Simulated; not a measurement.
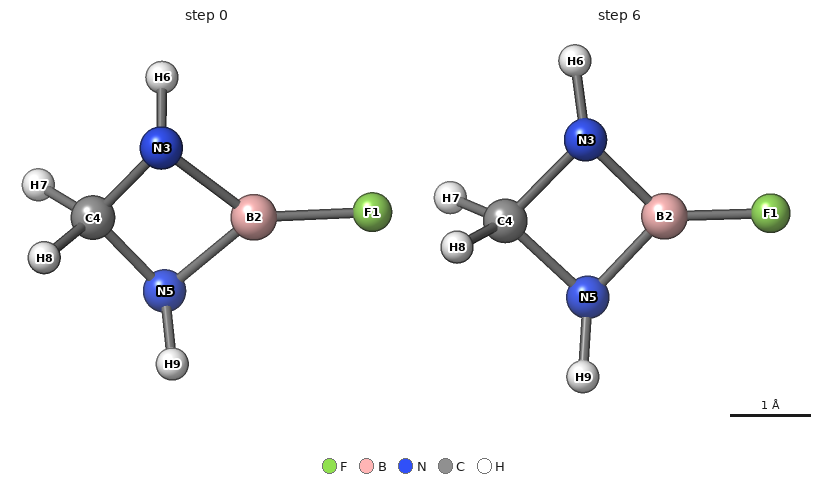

The structure of CH₄BFN₂ (coarse preliminary run) before (left) and after (right) a relaxation, at one scale.

The picture is a ball-and-stick view, seen face on.

The start comes from a force field.

Theory: RKS PBE-D4/def2-SVP.

Input
```yaml
crystal:
  periodic: [false, false, false]
  atoms:
    - {symbol: F, position_ang: [2.047800, -0.141600, 1.678000]}
    - {symbol: B, position_ang: [0.886000, -0.049500, 0.742200]}
    - {symbol: N, position_ang: [0.596700, 0.529800, -0.687300]}
    - {symbol: C, position_ang: [-0.635300, 0.036100, -0.590800]}
    - {symbol: N, position_ang: [-0.577100, -0.550700, 0.703500]}
    - {symbol: H, position_ang: [1.178400, -0.045500, -1.342700]}
    - {symbol: H, position_ang: [-0.893400, -0.759800, -1.343900]}
    - {symbol: H, position_ang: [-1.414000, 0.872900, -0.627000]}
    - {symbol: H, position_ang: [-1.100600, 0.061900, 1.450900]}
basis:
  gaussian: {orbitals: def2-SVP}
hamiltonian: {xc: pbe, dispersion: d4}
relax: {f_tol: 0.03, max_steps: 200}
```

Command:
```bash
dft run in.yaml --threads 2 --pin off --events-out ev --progress --plain --max-ram 4352MiB
```

### Describe what moved and what it gained.

The atom that moves furthest after the best rigid fit is H6 (0.28 Å). Largest moves by element: H 0.28 Å, N 0.26 Å, F 0.19 Å, C 0.04 Å, B 0.03 Å. Some distances before and after: F1–B2 1.495 → 1.337 Å, N3–C4 1.331 → 1.473 Å, B2–N3 1.569 → 1.441 Å, B2–N5 1.547 → 1.441 Å. Bond angles that change, for instance: B2–N3–H6 105.3° → 133.6°, C4–N3–H6 110.8° → 122.9°, C4–N5–H9 111.7° → 123.0°. The energy falls by 44.0 kcal/mol in 5 accepted moves (6 points after the start). The largest force component goes from 7.7 to 0.013 eV/Å. The line search rejected the trial step at point 3 of the run, counted from 0. Cost: 15 s on 2 threads of Arm Neoverse V1, on a shared host.
